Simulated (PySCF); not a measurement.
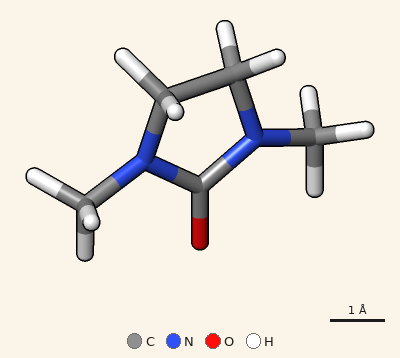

This is the input geometry for a relaxation of C5H10N2O. A stick model, seen at a tilt.

The start comes from GFN2-xTB.

These are results of PBE0-D3(BJ)/def2-SVP geometry optimisation, gas phase in PySCF 2.14.0, density-fitted response routines, not measurements.

```xyz
18

C    -2.4012   -0.6296    0.4282
N    -1.0928   -0.2354   -0.0092
C    -0.8224    1.1105   -0.4553
C     0.7014    1.1038   -0.6350
N     1.1067   -0.0407    0.1457
C     2.4623   -0.5106    0.1324
C     0.0460   -0.8637    0.4247
O     0.1043   -1.9486    0.9578
H    -3.0936   -0.6387   -0.4159
H    -2.7872    0.0473    1.1986
H    -2.3162   -1.6328    0.8420
H    -1.3550    1.3247   -1.3865
H    -1.1375    1.8442    0.3012
H     1.1752    2.0157   -0.2603
H     0.9810    0.9759   -1.6910
H     2.8198   -0.6748   -0.8903
H     3.1157    0.2123    0.6251
H     2.4848   -1.4531    0.6763
```

> Where does the relaxation end?

H12 moves most after the best rigid fit: 0.14 Å. Largest moves by element: H 0.14 Å, C 0.05 Å, N 0.02 Å, O 0.01 Å. Some distances before and after: C1–H10 1.096 → 1.107 Å, C1–H11 1.089 → 1.098 Å, N2–C7 1.371 → 1.381 Å, C1–N2 1.435 → 1.431 Å. After 3 geometry steps the energy has fallen by 0.040 eV. Largest force component: 0.59 eV/Å at the start, 0.012 eV/Å at the end.

Final geometry:

```xyz
18

C    -2.3954   -0.6463    0.4015
N    -1.0972   -0.2213   -0.0241
C    -0.8148    1.1346   -0.4168
C     0.6929    1.0875   -0.6793
N     1.1088   -0.0221    0.1382
C     2.4570   -0.5000    0.1641
C     0.0458   -0.8575    0.4178
O     0.1048   -1.9448    0.9505
H    -3.1109   -0.6476   -0.4368
H    -2.8022   -0.0006    1.2032
H    -2.2999   -1.6691    0.7905
H    -1.3871    1.4351   -1.3088
H    -1.0604    1.8481    0.3963
H     1.1979    2.0240   -0.3939
H     0.9101    0.9015   -1.7510
H     2.8434   -0.7111   -0.8514
H     3.1298    0.2288    0.6446
H     2.4688   -1.4328    0.7438
```

The end point in the same view:

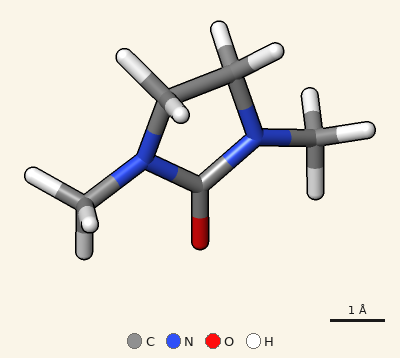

Run time: the PBE0-D3(BJ)/def2-SVP geometry optimisation behind this (18 atoms in its input) took 45 s on one thread (processor not recorded).
